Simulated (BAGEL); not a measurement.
# HF/6-31G(d) (density fitting with qzvpp-jkfit, spherical functions) run of B2HBrF2 (SMILES FB(F)BBr)

Aim: the electronic atomisation energy of B2HBrF2 at HF/6-31G* (density fitting with qzvpp-jkfit, spherical functions), from 5 runs. 

Program for the calculation: BAGEL 1.2.2.

30 further runs of the same task are left out: 8 that didn't finish, 22 set aside as unsound or not needed.

## Step 1: Starting point

The species is B2HBrF2 (6 atoms), meant as a singlet with charge 0. SMILES: `FB(F)BBr`. Geometry: relaxed at GFN2-xTB.

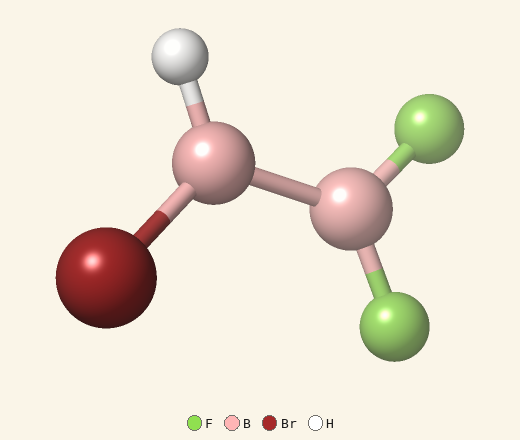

Viewed from a chosen angle; fluorine green, boron pink, bromine red, hydrogen white.

## Step 2: A single-point energy at HF/6-31G(d) (density fitting with qzvpp-jkfit, spherical functions)

The input, hf.json:

```json
{ "bagel": [

{
  "title": "molecule",
  "basis": "6-31gs.json",
  "df_basis": "qzvpp-jkfit",
  "angstrom": "true",
  "geometry": [
    { "atom": "F", "xyz": [       0.829310,      -1.765240,       0.410080 ] },
    { "atom": "B", "xyz": [      -0.087690,      -0.818810,       0.287460 ] },
    { "atom": "F", "xyz": [      -1.277180,      -1.244150,       0.677500 ] },
    { "atom": "B", "xyz": [       0.254900,       0.733800,      -0.295970 ] },
    { "atom": "Br", "xyz": [      -1.054270,       2.036470,      -0.456170 ] },
    { "atom": "H", "xyz": [       1.334930,       1.057930,      -0.622900 ] }
  ]
},

{ "title": "hf" },

{ "title": "print", "file": "orbitals.molden", "orbitals": "true" }

]}
```

The basis set 6-31G* is read from a file made from the Basis Set Exchange's data (not shown).

Started as:

```console
BAGEL_NUM_THREADS=1 BAGEL hf.json > hf.out
```

The program printed:

```text
* using 1 threads per process

  ===============================================================
  ===============================================================

  *** Geometry ***

  { "atom" : "F", "xyz" : [      1.567169,     -3.335820,      0.774939 ] },
  { "atom" : "B", "xyz" : [     -0.165710,     -1.547327,      0.543221 ] },
  { "atom" : "F", "xyz" : [     -2.413520,     -2.351103,      1.280289 ] },
  { "atom" : "B", "xyz" : [      0.481691,      1.386681,     -0.559302 ] },
  { "atom" : "Br", "xyz" : [     -1.992282,      3.848371,     -0.862036 ] },
  { "atom" : "H", "xyz" : [      2.522652,      1.999198,     -1.177110 ] },

  Number of auxiliary basis functions:      588

  Since a DF basis is specified, we compute 2- and 3-index integrals:
    o Being stored without compression. Storage requirement is 0.038 GB

  Number of basis functions:       90
  Number of electrons      :       64

    * METHOD: MOLECULE                             0.62

  *** RHF ***

  === Nuclear Repulsion ===
   260.7487865326

      * DIIS with orbital gradients will be used.

  === RHF iteration (6-31gs.json) ===
      0      -2820.87494008          0.01762553           0.20
      1      -2821.00140613          0.01111101           0.16
      2      -2821.06128896          0.00113166           0.15
      3      -2821.06260056          0.00015183           0.16
      4      -2821.06262825          0.00005122           0.15
      5      -2821.06263222          0.00001666           0.16
      6      -2821.06263271          0.00000669           0.16
      7      -2821.06263279          0.00000243           0.19
      8      -2821.06263280          0.00000075           0.16
      9      -2821.06263280          0.00000028           0.15
     10      -2821.06263280          0.00000010           0.15
     11      -2821.06263280          0.00000003           0.15
     12      -2821.06263280          0.00000001           0.15
     13      -2821.06263280          0.00000000           0.15
    * SCF iteration converged.

    * Permanent dipole moment:
           (   -0.300401,    -0.309756,     0.166783) a.u.

    * METHOD: HF                                   2.65

    * METHOD: PRINT                                0.02

  ===============================================================
```

It took 3.9 s on 1 thread of Intel Xeon Platinum 8259CL at 2.50GHz (Skylake/Cascade Lake), shared host; peak memory 0.17 GiB.

## Step 3: The B atom at the same level

The input, hf.json:

```json
{ "bagel" : [

{
  "title" : "molecule",
  "basis" : "6-31gs.json",
  "df_basis" : "qzvpp-jkfit",
  "angstrom" : true,
  "geometry" : [
    { "atom" : "B", "xyz" : [    0.000000,    0.000000,    0.000000 ] }
  ]
},
{ "title" : "uhf", "nopen" : 1 },
{ "title" : "print", "file" : "orbitals.molden", "orbitals" : true }

]}
```

The basis set 6-31G* is read from a file made from the Basis Set Exchange's data (not shown).

Run the same way, it converges to -24.52197 Eh (log not shown).

## Step 4: The Br atom

The input, calc.json:

```json
{ "bagel": [

{
  "title": "molecule",
  "basis": "6-31gs.json",
  "df_basis": "qzvpp-jkfit",
  "angstrom": "true",
  "geometry": [
    { "atom": "Br", "xyz": [    0.000000,    0.000000,    0.000000 ] }
  ]
},
{ "title": "uhf", "nopen": 1 },
{ "title": "print", "file": "orbitals.molden", "orbitals": "true" }

]}
```

The basis set 6-31G* is read from a file made from the Basis Set Exchange's data (not shown).

Started as:

```console
BAGEL_NUM_THREADS=1 BAGEL calc.json > calc.out
```

The program printed:

```text
* using 1 threads per process

  ===============================================================
  ===============================================================

  *** Geometry ***

  { "atom" : "Br", "xyz" : [      0.000000,      0.000000,      0.000000 ] },

  Number of auxiliary basis functions:      266

  Since a DF basis is specified, we compute 2- and 3-index integrals:
    o Being stored without compression. Storage requirement is 0.002 GB

  Number of basis functions:       32
  Number of electrons      :       35

    * METHOD: MOLECULE                             0.08

  *** Open-shell HF ***

  === Nuclear Repulsion ===
     0.0000000000

      * DIIS with orbital gradients will be used.

  === UHF iteration (6-31gs.json) ===
      0      -2572.07775376          0.00822403           0.03
      1      -2572.08310720          0.00259853           0.02
      2      -2572.08362700          0.00118999           0.02
      3      -2572.08368098          0.00014599           0.02
      4      -2572.08370051          0.00002909           0.02
      5      -2572.08370103          0.00000231           0.02
      6      -2572.08370105          0.00000012           0.02
      7      -2572.08370105          0.00000006           0.02
      8      -2572.08370105          0.00000002           0.02
      9      -2572.08370105          0.00000000           0.03
    * SCF iteration converged.

    * S^2 (UHF) is 0.7556

    * Permanent dipole moment:
           (   -0.000000,     0.000000,     0.000000) a.u.

    * METHOD: UHF                                  0.42

    * METHOD: PRINT                                0.01

  ===============================================================
```

Wall time 0.74 s (1 thread of Intel Xeon Platinum 8259CL at 2.50GHz (Skylake/Cascade Lake), shared host).

## Step 5: The F atom

The input, calc.json:

```json
{ "bagel" : [

{
  "title" : "molecule",
  "basis" : "6-31gs.json",
  "df_basis" : "qzvpp-jkfit",
  "angstrom" : "true",
  "geometry" : [
    { "atom" : "F", "xyz" : [    0.000000,    0.000000,    0.000000 ] }
  ]
},
{ "title" : "uhf", "nopen" : 1 },
{ "title" : "print", "file" : "orbitals.molden", "orbitals" : "true" }

]}
```

The basis set 6-31G* is read from a file made from the Basis Set Exchange's data (not shown).

Started as:

```console
BAGEL_NUM_THREADS=1 BAGEL calc.json > calc.out
```

The program printed:

```text
* using 1 threads per process

  ===============================================================
  ===============================================================

  *** Geometry ***

  { "atom" : "F", "xyz" : [      0.000000,      0.000000,      0.000000 ] },

  Number of auxiliary basis functions:       77

  Since a DF basis is specified, we compute 2- and 3-index integrals:
    o Being stored without compression. Storage requirement is 0.000 GB

  Number of basis functions:       14
  Number of electrons      :        9

    * METHOD: MOLECULE                             0.02

  *** Open-shell HF ***

  === Nuclear Repulsion ===
     0.0000000000

      * DIIS with orbital gradients will be used.

  === UHF iteration (6-31gs.json) ===
      0        -99.35310012          0.02986600           0.00
      1        -99.36234410          0.00996997           0.00
      2        -99.36325570          0.00368777           0.00
      3        -99.36337650          0.00059431           0.00
      4        -99.36339993          0.00009761           0.00
      5        -99.36340149          0.00000362           0.00
      6        -99.36340154          0.00000121           0.00
      7        -99.36340154          0.00000045           0.00
      8        -99.36340154          0.00000005           0.00
      9        -99.36340154          0.00000000           0.00
    * SCF iteration converged.

    * S^2 (UHF) is 0.7526

    * Permanent dipole moment:
           (    0.000000,    -0.000000,    -0.000000) a.u.

    * METHOD: UHF                                  0.03

    * METHOD: PRINT                                0.00

  ===============================================================
```

Run time: 0.3 s. Hardware: 1 thread of Intel Xeon Platinum 8259CL at 2.50GHz (Skylake/Cascade Lake), shared host.

## Step 6: The H atom at the same level

The input, job.json:

```json
{ "bagel" : [

{
  "title" : "molecule",
  "basis" : "6-31gs.json",
  "df_basis" : "qzvpp-jkfit",
  "angstrom" : true,
  "geometry" : [
    { "atom" : "H", "xyz" : [       0.000000,       0.000000,       0.000000 ] }
  ]
},

{
  "title" : "uhf",
  "nopen" : 1
},

{
  "title" : "print",
  "file" : "orbitals.molden",
  "orbitals" : true
}

]}
```

The basis set 6-31G* is read from a file made from the Basis Set Exchange's data (not shown).

Started as:

```console
BAGEL_NUM_THREADS=1 BAGEL job.json > job.out
```

The program printed:

```text
* using 1 threads per process

  ===============================================================
  ===============================================================

  *** Geometry ***

  { "atom" : "H", "xyz" : [      0.000000,      0.000000,      0.000000 ] },

  Number of auxiliary basis functions:       18

  Since a DF basis is specified, we compute 2- and 3-index integrals:
    o Being stored without compression. Storage requirement is 0.000 GB

  Number of basis functions:        2
  Number of electrons      :        1

    * METHOD: MOLECULE                             0.01

  *** Open-shell HF ***

  === Nuclear Repulsion ===
     0.0000000000

      * DIIS with orbital gradients will be used.

  === UHF iteration (6-31gs.json) ===
      0         -0.49072816          0.08996690           0.00
      1         -0.49744587          0.02923745           0.00
      2         -0.49815036          0.00947238           0.00
      3         -0.49823291          0.00000000           0.00
    * SCF iteration converged.

    * S^2 (UHF) is 0.7500

    * Permanent dipole moment:
           (    0.000000,     0.000000,     0.000000) a.u.

    * METHOD: UHF                                  0.01

    * METHOD: PRINT                                0.00

  ===============================================================
```

It took 0.28 s on 1 thread of Intel Xeon Platinum 8259CL at 2.50GHz (Skylake/Cascade Lake), shared host.

## Step 7: Results

At HF/6-31G* (density fitting with qzvpp-jkfit, spherical functions):

```
                     quantity           value
       molecule: total energy  -2821.06263 Eh
      molecule: dipole moment          1.18 D
        molecule: HOMO energy       -11.26 eV
        molecule: LUMO energy         0.66 eV
      molecule: HOMO–LUMO gap        11.92 eV
         B atom: total energy    -24.52197 Eh
        B atom: dipole moment          0.00 D
                 B atom: ⟨S²⟩           0.754
        Br atom: total energy  -2572.08370 Eh
       Br atom: dipole moment          0.00 D
                Br atom: ⟨S²⟩           0.756
         F atom: total energy    -99.36340 Eh
        F atom: dipole moment          0.00 D
                 F atom: ⟨S²⟩           0.753
         H atom: total energy     -0.49823 Eh
        H atom: dipole moment          0.00 D
                 H atom: ⟨S²⟩           0.750
electronic atomisation energy       19.319 eV
```

**Reading.** Taking the molecule apart into free atoms costs 19.32 eV (1864 kJ/mol), before zero-point energy and without spin-orbit coupling. Hartree–Fock lacks the correlation of the bonding pairs, which as a rule makes this value much too low; in minimal bases other errors can mask that.
